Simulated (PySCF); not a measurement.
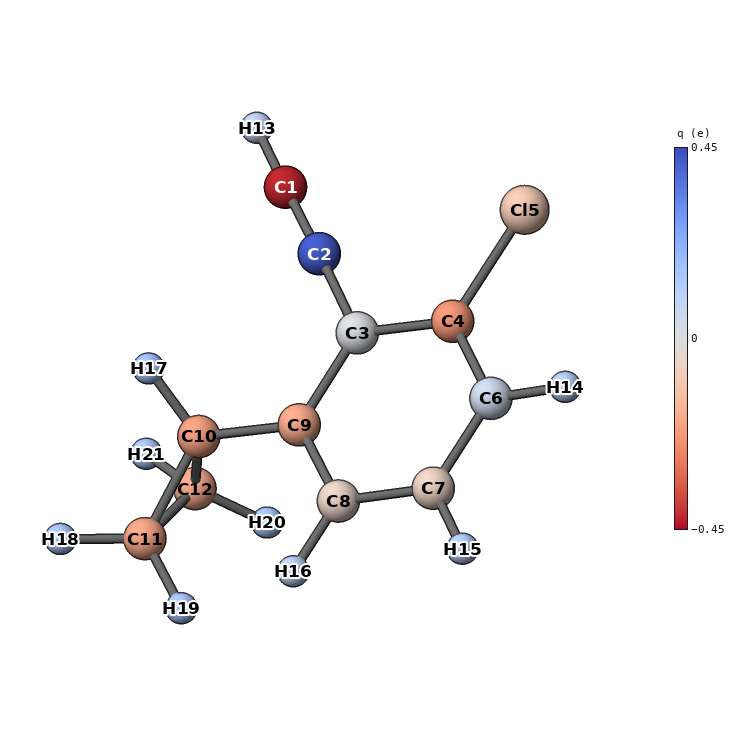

Atoms are coloured by their Mulliken charges. The computed structure is the end point of a PBE0-D3(BJ)/def2-SVP optimisation. No frequency run is at hand to confirm it as a minimum. Level of theory: PBE0/pcSseg-1 in chloroform (IEF-PCM) (PySCF 2.14.0).

Q: Which atom carries the highest charge (most positive or least negative)?

A: C2 (0.41 e).

Q: And the lowest?

A: C1 (−0.42 e).

List the Mulliken charges.

```
atom  value (e)
  C1      −0.42
  C2       0.41
  C3       0.01
  C4      −0.23
 Cl5      −0.09
  C6       0.05
  C7      −0.06
  C8      −0.05
  C9      −0.19
 C10      −0.21
 C11      −0.19
 C12      −0.19
 H13       0.09
 H14       0.11
 H15       0.12
 H16       0.10
 H17       0.15
 H18       0.14
 H19       0.15
 H20       0.14
 H21       0.14
```

Mulliken values depend strongly on the basis set and can even reverse the polarity of a bond.

The PBE0/pcSseg-1 NMR shielding run behind this (21 atoms in its input) took 2 min on one thread (processor not recorded).
